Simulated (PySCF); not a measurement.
# CH8SSi2: NMR shifts at several levels of theory

Aim: compute the NMR shifts of CH8SSi2 (`C[SiH2]S[SiH3]`) at several levels, and see how far they spread and what each costs.

Computed with PySCF 2.14.0, with density-fitted response routines of our own, on a single molecule in the gas phase. Atoms are numbered from 0 throughout.

## Step 1: The molecule as given

12 atoms, charge 0, multiplicity 1; geometry from: GFN2-xTB. The atoms were then displaced at random by about 0.01 Å, so the start is not that level's minimum.

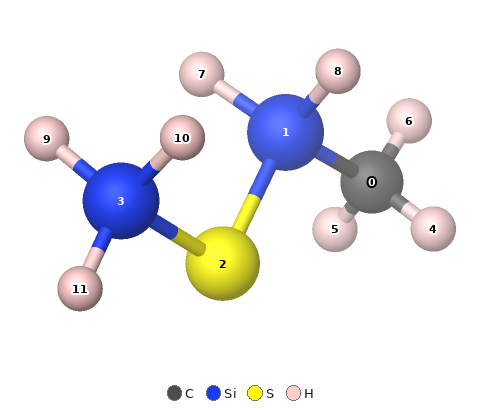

As it starts; carbon dark grey, silicon blue, sulfur yellow, hydrogen pink, atoms numbered.

## Step 2: Geometry optimisation at PBE0-D3(BJ)/def2-SVP

What the job is given:

```
{"job": {"xc": "PBE0", "basis": "def2-SVP", "d3": "d3bj", "grid": 1, "shake": 0.01, "kind": "geom"}, "charge": 0, "multiplicity": 1}
C     -2.385770    -0.204230    -0.085380
Si    -0.700730    -0.095540     0.702300
S      0.684970     0.133480    -0.929350
Si     2.640730     0.230970     0.049750
H     -2.625190     0.717000    -0.665360
H     -2.480920    -1.013310    -0.778040
H     -3.167420    -0.297690     0.666380
H     -0.332050    -1.309980     1.418100
H     -0.547650     1.071490     1.604320
H      2.806720    -1.011960     0.806470
H      2.602400     1.370490     0.965500
H      3.544600     0.381010    -1.043070
```

Started as:

```sh
$ OMP_NUM_THREADS=1 python probes_run.py task.json out
```

This one command runs all jobs of the session in turn.

The log of the run:

```text
step   0  E = -1019.37491614  max force = 0.040605
step   1  E = -1019.38110055  max force = 0.005753
step   2  E = -1019.38151576  max force = 0.001650
step   3  E = -1019.38154362  max force = 0.000476
step   4  E = -1019.38154520  max force = 0.000165
optimisation converged
```

Run time: 22 s. Hardware: 1 thread of Arm Neoverse V1, shared host; peak memory 0.44 GiB.

The steps of the relaxation:

```
step  energy from step 0 (eV)  largest force component (eV/Å)
   0                   0.0000                          2.0880
   1                  -0.1683                          0.2958
   2                  -0.1796                          0.0848
   3                  -0.1803                          0.0245
   4                  -0.1804                          0.0085
```

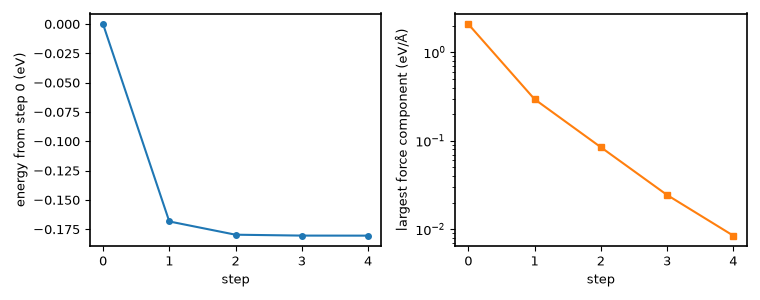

Energy and force, step by step.

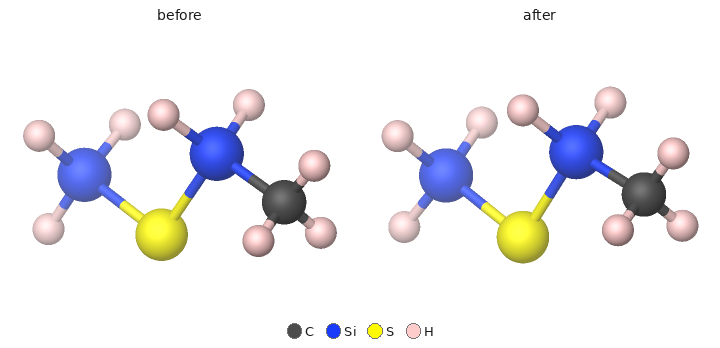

Before and after, at one scale.

Close pairs (by a distance rule), those that changed most:

```
   bond  before (Å)  after (Å)  change (Å)
Si3–H11       1.426      1.490      +0.064
 S2–Si3       2.189      2.147      -0.042
 Si1–H7       1.457      1.496      +0.038
Si3–H10       1.462      1.494      +0.032
  C0–H5       1.069      1.100      +0.031
 Si3–H9       1.465      1.494      +0.030
  C0–H4       1.115      1.100      -0.014
 Si1–H8       1.483      1.496      +0.013
```

The final coordinates are the input of the step that follows.

```
                         at the end point                value
rotational constants (GHz, main isotopes)  8.667, 1.572, 1.386
                        dipole moment (D)                 1.18
```

## Step 3: Shielding tensors: PBE0/6-31G*

What the job is given:

```
{"job": {"kind": "nmr", "xc": "PBE0", "basis": "6-31G*", "pop": true}, "charge": 0, "multiplicity": 1}
C     -2.192866     0.381343     0.316449
Si    -0.445079     0.447713     0.975567
S      0.862708     0.707044    -0.722092
Si     2.740770     0.864267     0.307396
H     -2.443572     1.318077    -0.203469
H     -2.309828    -0.451991    -0.392242
H     -2.906919     0.239006     1.142479
H     -0.085433    -0.809970     1.700484
H     -0.264378     1.589703     1.924706
H      3.022181    -0.366854     1.105873
H      2.753315     2.039816     1.229356
H      3.783202     1.034099    -0.743633
```

With the program's defaults for keys left out, this is: GIAO PBE0/6-31G* NMR shielding, non-relativistic, gas phase.

The log of the run:

```text
coarse grid: 10920 points
cycle   1  E = -1019.6708068988  dE = -5.511e-02  |g| = 3.514e-01  |ddm| = 2.867e+00
cycle   2  E = -1019.6595242211  dE =  1.128e-02  |g| = 3.945e-01  |ddm| = 8.462e-01
cycle   3  E = -1019.7071224520  dE = -4.760e-02  |g| = 1.917e-02  |ddm| = 4.880e-01
cycle   4  E = -1019.7072568975  dE = -1.344e-04  |g| = 7.183e-03  |ddm| = 4.280e-02
cycle   5  E = -1019.7072748184  dE = -1.792e-05  |g| = 1.892e-03  |ddm| = 1.282e-02
cycle   6  E = -1019.7072760359  dE = -1.217e-06  |g| = 2.681e-04  |ddm| = 2.905e-03
final grid: 89784 points
cycle   7  E = -1019.6473923718  dE = -6.680e-06  |g| = 6.005e-03  |ddm| = 1.742e-02
cycle   8  E = -1019.6473879023  dE =  4.470e-06  |g| = 7.178e-03  |ddm| = 1.503e-02
cycle   9  E = -1019.6474032276  dE = -1.533e-05  |g| = 1.445e-04  |ddm| = 8.107e-03
cycle  10  E = -1019.6474032341  dE = -6.449e-09  |g| = 5.499e-05  |ddm| = 2.932e-04
cycle  11  E = -1019.6474032350  dE = -9.561e-10  |g| = 1.587e-05  |ddm| = 9.521e-05
converged SCF energy = -1019.6474032350

GIAO shielding tensors (ppm)
atom      isotropic    diamagn.    paramagn.     s11        s22        s33       span
  0 C      196.758     251.573     -54.816    190.161    195.630    204.482     14.321
  1 Si     417.314     882.028    -464.714    384.789    402.712    464.442     79.653
  2 S      854.545    1059.419    -204.874    830.962    839.521    893.153     62.190
  3 Si     438.358     880.322    -441.963    399.406    425.623    490.047     90.640
  4 H       31.409      29.507       1.902     26.760     29.729     37.738     10.979
  5 H       31.411      30.253       1.158     26.750     29.731     37.752     11.003
  6 H       31.734      28.699       3.035     27.011     28.447     39.744     12.733
  7 H       27.048      30.781      -3.733     23.047     25.985     32.112      9.065
  8 H       27.083      30.181      -3.098     23.096     26.150     32.003      8.907
  9 H       27.290      29.030      -1.740     23.602     25.439     32.828      9.226
 10 H       27.282      28.449      -1.167     23.587     25.450     32.810      9.224
 11 H       27.151      28.180      -1.028     23.503     24.767     33.184      9.681
```

It took 7 s on 1 thread of Arm Neoverse V1, shared host; peak memory 0.47 GiB.

The references, computed at this level on geometries of the same kind, shield at (ppm): ¹H TMS 31.96, ¹³C TMS 194.1, ²⁹Si TMS 418.1, ³³S CS2 546. Their shielding less the atom's gives the shift. The references are single molecules in the gas phase. Atoms listed in one row are averaged.

```
       atoms                               environment  σ (ppm)  δ (ppm)
          C0                methyl carbon bonded to Si    196.8     -2.6
      H7, H8      hydrogen on a silicon bonded to C, S    27.07     4.90
H9, H10, H11         hydrogen on a silicon bonded to S    27.24     4.72
  H4, H5, H6  hydrogen on a methyl carbon bonded to Si    31.52     0.45
         Si1               silicon bonded to C, S, 2 H    417.3      0.8
         Si3                  silicon bonded to S, 3 H    438.4    -20.3
          S2                     sulfur bonded to 2 Si      855     -309
```

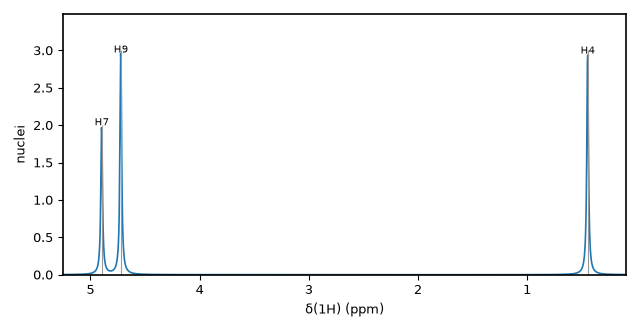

¹H lines at the computed shifts, without couplings. Lines are broadened to a width of 0.02 ppm (Lorentzian).

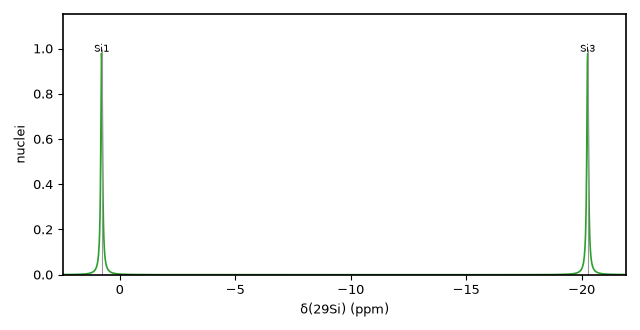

²⁹Si lines at the computed shifts, without couplings. Lines are broadened to a width of 0.08 ppm (Lorentzian).

Charges from the same density, by scheme (e):

```
atoms  Mulliken    IAO  Hirshfeld  ESP fit
   C0     -0.77  -0.70      -0.19    -0.60
  Si1      0.46   0.68       0.29     0.50
   S2     -0.40  -0.42      -0.20    -0.35
  Si3      0.31   0.51       0.28     0.20
```

ESP fit charges:

| atom | value (e) |
| --- | --- |
| C0 | -0.60 |
| Si1 | 0.50 |
| S2 | -0.35 |
| Si3 | 0.20 |
| H4 | 0.18 |
| H5 | 0.18 |
| H6 | 0.17 |
| H7 | -0.10 |
| H8 | -0.10 |
| H9 | -0.04 |
| H10 | -0.04 |
| H11 | 0.00 |

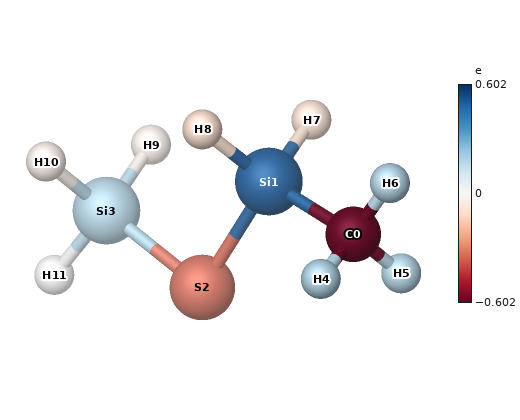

ESP fit charges, as colours on the atoms.

Mayer bond orders: C0–Si1 0.99, Si1–S2 0.94, S2–Si3 0.97.

## Step 4: Nuclear shieldings: PBE0/6-311+G(2d,p)

The job, as its differences from that of step 3:

```diff
@@ -1,2 +1,2 @@
-{"job": {"kind": "nmr", "xc": "PBE0", "basis": "6-31G*", "pop": true}, "charge": 0, "multiplicity": 1}
+{"job": {"kind": "nmr", "xc": "PBE0", "basis": "6-311+G(2d,p)", "pop": true}, "charge": 0, "multiplicity": 1}
 C     -2.192866     0.381343     0.316449
```

Level: GIAO PBE0/6-311+G(2d,p) NMR shielding, non-relativistic, gas phase.

The log of the run:

```text
coarse grid: 10920 points
cycle   1  E = -1019.7147397098  dE = -9.570e-02  |g| = 3.901e-01  |ddm| = 2.511e+00
cycle   2  E = -1019.7039798768  dE =  1.076e-02  |g| = 4.092e-01  |ddm| = 6.525e-01
cycle   3  E = -1019.7473290418  dE = -4.335e-02  |g| = 5.273e-02  |ddm| = 3.871e-01
cycle   4  E = -1019.7479713189  dE = -6.423e-04  |g| = 1.222e-02  |ddm| = 6.219e-02
cycle   5  E = -1019.7480105221  dE = -3.920e-05  |g| = 4.237e-03  |ddm| = 1.673e-02
cycle   6  E = -1019.7480155161  dE = -4.994e-06  |g| = 9.811e-04  |ddm| = 4.554e-03
final grid: 89784 points
cycle   7  E = -1019.7534404375  dE = -2.146e-05  |g| = 7.605e-03  |ddm| = 2.377e-02
cycle   8  E = -1019.7534342842  dE =  6.153e-06  |g| = 8.698e-03  |ddm| = 1.302e-02
cycle   9  E = -1019.7534528581  dE = -1.857e-05  |g| = 4.689e-04  |ddm| = 7.497e-03
cycle  10  E = -1019.7534529215  dE = -6.342e-08  |g| = 1.119e-04  |ddm| = 5.674e-04
cycle  11  E = -1019.7534529250  dE = -3.540e-09  |g| = 4.216e-05  |ddm| = 1.474e-04
cycle  12  E = -1019.7534529255  dE = -4.918e-10  |g| = 5.324e-06  |ddm| = 4.033e-05
converged SCF energy = -1019.7534529255

GIAO shielding tensors (ppm)
atom      isotropic    diamagn.    paramagn.     s11        s22        s33       span
  0 C      189.004     247.928     -58.923    182.474    187.545    196.994     14.521
  1 Si     363.286     880.919    -517.633    323.142    351.548    415.168     92.026
  2 S      804.212    1058.955    -254.742    772.236    779.921    860.479     88.243
  3 Si     396.970     880.331    -483.362    353.884    381.101    455.923    102.038
  4 H       30.948      30.007       0.941     26.728     29.218     36.896     10.168
  5 H       30.951      30.624       0.327     26.713     29.251     36.891     10.178
  6 H       31.115      29.461       1.654     26.862     27.700     38.784     11.921
  7 H       26.367      30.333      -3.966     22.604     25.071     31.426      8.822
  8 H       26.379      29.818      -3.439     22.635     25.195     31.308      8.673
  9 H       26.551      29.243      -2.692     22.960     24.525     32.170      9.210
 10 H       26.548      28.658      -2.109     22.950     24.540     32.155      9.204
 11 H       26.536      28.175      -1.639     22.982     24.328     32.297      9.315
```

Run time: 17 s. Hardware: 1 thread of Arm Neoverse V1, shared host; peak memory 0.87 GiB.

Key values: δ C0 -2.6, Si1 -18.9, Si3 -52.5, S2 -297, H7 5.14, H9 4.96 ppm (means over like atoms).

## Step 5: NMR shieldings: PBE0/def2-SVP

The job, as its differences from that of step 4:

```diff
@@ -1,2 +1,2 @@
-{"job": {"kind": "nmr", "xc": "PBE0", "basis": "6-311+G(2d,p)", "pop": true}, "charge": 0, "multiplicity": 1}
+{"job": {"kind": "nmr", "xc": "PBE0", "basis": "def2-SVP", "pop": true}, "charge": 0, "multiplicity": 1}
 C     -2.192866     0.381343     0.316449
```

Method: GIAO PBE0/def2-SVP NMR shielding, non-relativistic, gas phase.

The log of the run:

```text
coarse grid: 10920 points
cycle   1  E = -1019.2276182514  dE = -8.614e-02  |g| = 3.323e-01  |ddm| = 3.135e+00
cycle   2  E = -1019.2183998282  dE =  9.218e-03  |g| = 3.699e-01  |ddm| = 8.259e-01
cycle   3  E = -1019.2591475461  dE = -4.075e-02  |g| = 2.306e-02  |ddm| = 4.683e-01
cycle   4  E = -1019.2593362582  dE = -1.887e-04  |g| = 7.458e-03  |ddm| = 4.422e-02
cycle   5  E = -1019.2593554039  dE = -1.915e-05  |g| = 2.073e-03  |ddm| = 1.290e-02
cycle   6  E = -1019.2593568353  dE = -1.431e-06  |g| = 3.536e-04  |ddm| = 3.200e-03
final grid: 89784 points
cycle   7  E = -1019.3714858450  dE = -8.505e-06  |g| = 5.736e-03  |ddm| = 2.051e-02
cycle   8  E = -1019.3714821295  dE =  3.716e-06  |g| = 6.714e-03  |ddm| = 1.453e-02
cycle   9  E = -1019.3714951289  dE = -1.300e-05  |g| = 2.062e-04  |ddm| = 7.927e-03
cycle  10  E = -1019.3714951426  dE = -1.361e-08  |g| = 5.991e-05  |ddm| = 3.408e-04
cycle  11  E = -1019.3714951437  dE = -1.193e-09  |g| = 1.711e-05  |ddm| = 1.050e-04
cycle  12  E = -1019.3714951439  dE = -1.055e-10  |g| = 3.025e-06  |ddm| = 2.627e-05
converged SCF energy = -1019.3714951439

GIAO shielding tensors (ppm)
atom      isotropic    diamagn.    paramagn.     s11        s22        s33       span
  0 C      196.522     247.812     -51.291    190.403    194.814    204.349     13.947
  1 Si     428.703     881.896    -453.193    393.922    408.902    483.285     89.363
  2 S      864.275    1059.909    -195.634    841.573    852.111    899.141     57.568
  3 Si     459.928     878.735    -418.806    410.118    449.905    519.762    109.643
  4 H       30.804      29.401       1.403     26.313     28.952     37.146     10.833
  5 H       30.801      30.537       0.264     26.296     28.975     37.132     10.836
  6 H       31.081      28.227       2.854     26.590     27.502     39.152     12.562
  7 H       26.529      30.996      -4.467     22.620     25.256     31.710      9.090
  8 H       26.545      30.258      -3.714     22.650     25.395     31.589      8.939
  9 H       26.746      29.013      -2.266     23.065     24.725     32.449      9.384
 10 H       26.742      28.321      -1.579     23.050     24.749     32.428      9.379
 11 H       26.596      27.829      -1.232     22.872     24.192     32.725      9.853
```

It took 8.2 s on 1 thread of Arm Neoverse V1, shared host; peak memory 0.56 GiB.

Key values: δ C0 -2.8, Si1 -21.5, Si3 -52.8, S2 -297, H7 4.81, H9 4.65 ppm (means over like atoms).

## Step 6: Shielding tensors: PBE0/def2-TZVP

The job, as its differences from that of step 5:

```diff
@@ -1,2 +1,2 @@
-{"job": {"kind": "nmr", "xc": "PBE0", "basis": "def2-SVP", "pop": true}, "charge": 0, "multiplicity": 1}
+{"job": {"kind": "nmr", "xc": "PBE0", "basis": "def2-TZVP", "pop": true}, "charge": 0, "multiplicity": 1}
 C     -2.192866     0.381343     0.316449
```

Level: GIAO PBE0/def2-TZVP NMR shielding, non-relativistic, gas phase.

The log of the run:

```text
coarse grid: 10920 points
cycle   1  E = -1019.7284243699  dE = -8.200e-02  |g| = 3.679e-01  |ddm| = 2.437e+00
cycle   2  E = -1019.7173381187  dE =  1.109e-02  |g| = 4.092e-01  |ddm| = 5.914e-01
cycle   3  E = -1019.7613524033  dE = -4.401e-02  |g| = 4.033e-02  |ddm| = 3.347e-01
cycle   4  E = -1019.7617405574  dE = -3.882e-04  |g| = 1.338e-02  |ddm| = 3.907e-02
cycle   5  E = -1019.7617921381  dE = -5.158e-05  |g| = 3.950e-03  |ddm| = 1.320e-02
cycle   6  E = -1019.7617962906  dE = -4.153e-06  |g| = 9.427e-04  |ddm| = 3.531e-03
final grid: 89784 points
cycle   7  E = -1019.7594292688  dE = -2.193e-05  |g| = 7.480e-03  |ddm| = 2.614e-02
cycle   8  E = -1019.7594237498  dE =  5.519e-06  |g| = 8.381e-03  |ddm| = 1.140e-02
cycle   9  E = -1019.7594410128  dE = -1.726e-05  |g| = 5.210e-04  |ddm| = 6.618e-03
cycle  10  E = -1019.7594410895  dE = -7.672e-08  |g| = 1.136e-04  |ddm| = 4.805e-04
cycle  11  E = -1019.7594410931  dE = -3.626e-09  |g| = 4.341e-05  |ddm| = 1.259e-04
cycle  12  E = -1019.7594410937  dE = -5.430e-10  |g| = 6.245e-06  |ddm| = 3.792e-05
converged SCF energy = -1019.7594410937

GIAO shielding tensors (ppm)
atom      isotropic    diamagn.    paramagn.     s11        s22        s33       span
  0 C      189.565     246.458     -56.893    183.219    187.779    197.697     14.479
  1 Si     352.176     880.184    -528.009    311.355    340.833    404.340     92.985
  2 S      804.390    1058.403    -254.013    770.178    779.957    863.036     92.858
  3 Si     386.745     879.823    -493.078    343.674    370.617    445.944    102.271
  4 H       30.959      29.190       1.770     26.807     29.240     36.832     10.024
  5 H       30.963      30.013       0.951     26.795     29.276     36.818     10.023
  6 H       31.116      28.433       2.683     26.962     27.634     38.750     11.788
  7 H       26.342      30.742      -4.401     22.661     25.008     31.356      8.695
  8 H       26.351      30.121      -3.770     22.696     25.118     31.240      8.543
  9 H       26.528      28.963      -2.435     23.024     24.452     32.107      9.083
 10 H       26.528      28.345      -1.817     23.018     24.473     32.092      9.074
 11 H       26.500      28.035      -1.534     22.994     24.224     32.283      9.290
```

Wall time 19 s (1 thread of Arm Neoverse V1, shared host); peak memory 0.88 GiB.

Key values: δ C0 -2.9, Si1 -20.6, Si3 -55.2, S2 -312, H7 5.13, H9 4.96 ppm (means over like atoms).

## Step 7: NMR shieldings: PBE0/cc-pVDZ

The job, as its differences from that of step 6:

```diff
@@ -1,2 +1,2 @@
-{"job": {"kind": "nmr", "xc": "PBE0", "basis": "def2-TZVP", "pop": true}, "charge": 0, "multiplicity": 1}
+{"job": {"kind": "nmr", "xc": "PBE0", "basis": "cc-pVDZ", "pop": true}, "charge": 0, "multiplicity": 1}
 C     -2.192866     0.381343     0.316449
```

With the program's defaults for keys left out, this is: GIAO PBE0/cc-pVDZ NMR shielding, non-relativistic, gas phase.

The log of the run:

```text
coarse grid: 10920 points
cycle   1  E = -1019.6568420309  dE = -1.859e-02  |g| = 3.367e-01  |ddm| = 5.714e+00
cycle   2  E = -1019.6464621962  dE =  1.038e-02  |g| = 3.782e-01  |ddm| = 1.531e+00
cycle   3  E = -1019.6893534248  dE = -4.289e-02  |g| = 2.479e-02  |ddm| = 7.773e-01
cycle   4  E = -1019.6895764559  dE = -2.230e-04  |g| = 8.666e-03  |ddm| = 6.708e-02
cycle   5  E = -1019.6896028505  dE = -2.639e-05  |g| = 2.298e-03  |ddm| = 2.184e-02
cycle   6  E = -1019.6896045956  dE = -1.745e-06  |g| = 3.985e-04  |ddm| = 6.542e-03
final grid: 89784 points
cycle   7  E = -1019.7050815311  dE = -4.917e-06  |g| = 6.092e-03  |ddm| = 3.886e-02
cycle   8  E = -1019.7050768092  dE =  4.722e-06  |g| = 7.269e-03  |ddm| = 2.694e-02
cycle   9  E = -1019.7050922243  dE = -1.542e-05  |g| = 1.978e-04  |ddm| = 1.464e-02
cycle  10  E = -1019.7050922383  dE = -1.403e-08  |g| = 5.809e-05  |ddm| = 5.598e-04
cycle  11  E = -1019.7050922395  dE = -1.173e-09  |g| = 1.760e-05  |ddm| = 1.762e-04
cycle  12  E = -1019.7050922396  dE = -1.055e-10  |g| = 2.567e-06  |ddm| = 4.603e-05
converged SCF energy = -1019.7050922396

GIAO shielding tensors (ppm)
atom      isotropic    diamagn.    paramagn.     s11        s22        s33       span
  0 C      199.037     245.339     -46.302    193.027    197.242    206.841     13.814
  1 Si     433.895     883.882    -449.987    398.214    418.884    484.588     86.374
  2 S      854.754    1060.837    -206.083    826.870    837.064    900.328     73.457
  3 Si     462.905     880.700    -417.795    422.556    450.297    515.862     93.307
  4 H       30.708      28.962       1.746     26.331     28.864     36.929     10.598
  5 H       30.710      30.117       0.594     26.318     28.892     36.920     10.602
  6 H       30.939      27.792       3.147     26.502     27.450     38.866     12.364
  7 H       26.485      31.080      -4.595     22.461     25.113     31.881      9.420
  8 H       26.503      30.321      -3.818     22.487     25.262     31.761      9.275
  9 H       26.708      29.142      -2.434     22.921     24.614     32.591      9.670
 10 H       26.705      28.500      -1.795     22.913     24.624     32.578      9.665
 11 H       26.601      28.130      -1.530     22.770     24.212     32.820     10.050
```

It took 9.2 s on 1 thread of Arm Neoverse V1, shared host; peak memory 0.6 GiB.

In short: δ C0 -2.3, Si1 -15.3, Si3 -44.3, S2 -306, H7 4.80, H9 4.62 ppm (means over like atoms).

## Step 8: Nuclear shieldings: PBE0/cc-pVTZ

The job, as its differences from that of step 7:

```diff
@@ -1,2 +1,2 @@
-{"job": {"kind": "nmr", "xc": "PBE0", "basis": "cc-pVDZ", "pop": true}, "charge": 0, "multiplicity": 1}
+{"job": {"kind": "nmr", "xc": "PBE0", "basis": "cc-pVTZ", "pop": true}, "charge": 0, "multiplicity": 1}
 C     -2.192866     0.381343     0.316449
```

Method: GIAO PBE0/cc-pVTZ NMR shielding, non-relativistic, gas phase.

The log of the run:

```text
coarse grid: 10920 points
cycle   1  E = -1019.7203901980  dE = -6.985e-02  |g| = 3.663e-01  |ddm| = 6.028e+00
cycle   2  E = -1019.7087162435  dE =  1.167e-02  |g| = 4.101e-01  |ddm| = 1.320e+00
cycle   3  E = -1019.7539714418  dE = -4.526e-02  |g| = 3.629e-02  |ddm| = 6.880e-01
cycle   4  E = -1019.7543383425  dE = -3.669e-04  |g| = 1.324e-02  |ddm| = 7.029e-02
cycle   5  E = -1019.7543940323  dE = -5.569e-05  |g| = 3.476e-03  |ddm| = 2.333e-02
cycle   6  E = -1019.7543972878  dE = -3.255e-06  |g| = 7.907e-04  |ddm| = 6.662e-03
final grid: 89784 points
cycle   7  E = -1019.7679058943  dE = -2.962e-05  |g| = 7.151e-03  |ddm| = 6.419e-02
cycle   8  E = -1019.7679000218  dE =  5.872e-06  |g| = 8.314e-03  |ddm| = 2.439e-02
cycle   9  E = -1019.7679182135  dE = -1.819e-05  |g| = 3.846e-04  |ddm| = 1.380e-02
cycle  10  E = -1019.7679182577  dE = -4.419e-08  |g| = 1.228e-04  |ddm| = 8.021e-04
cycle  11  E = -1019.7679182623  dE = -4.674e-09  |g| = 4.018e-05  |ddm| = 2.536e-04
cycle  12  E = -1019.7679182628  dE = -4.811e-10  |g| = 6.155e-06  |ddm| = 6.793e-05
converged SCF energy = -1019.7679182628

GIAO shielding tensors (ppm)
atom      isotropic    diamagn.    paramagn.     s11        s22        s33       span
  0 C      190.062     242.679     -52.617    183.759    188.170    198.259     14.500
  1 Si     378.295     887.359    -509.064    339.841    366.764    428.279     88.439
  2 S      827.114    1060.638    -233.524    798.279    806.854    876.208     77.928
  3 Si     409.671     884.030    -474.358    368.028    392.285    468.701    100.673
  4 H       30.728      29.069       1.659     26.417     28.948     36.819     10.403
  5 H       30.731      29.858       0.873     26.405     28.980     36.808     10.403
  6 H       30.898      28.404       2.494     26.557     27.362     38.775     12.217
  7 H       26.379      31.005      -4.626     22.612     25.015     31.509      8.897
  8 H       26.392      30.137      -3.745     22.652     25.132     31.392      8.741
  9 H       26.567      29.143      -2.576     22.974     24.494     32.232      9.257
 10 H       26.565      28.370      -1.805     22.968     24.510     32.217      9.250
 11 H       26.524      27.912      -1.388     22.909     24.226     32.438      9.529
```

It took 29 s on 1 thread of Arm Neoverse V1, shared host; peak memory 0.95 GiB.

Key values: δ C0 -2.8, Si1 -18.3, Si3 -49.7, S2 -302, H7 4.91, H9 4.74 ppm (means over like atoms).

(Continued in part 2 of 2.)
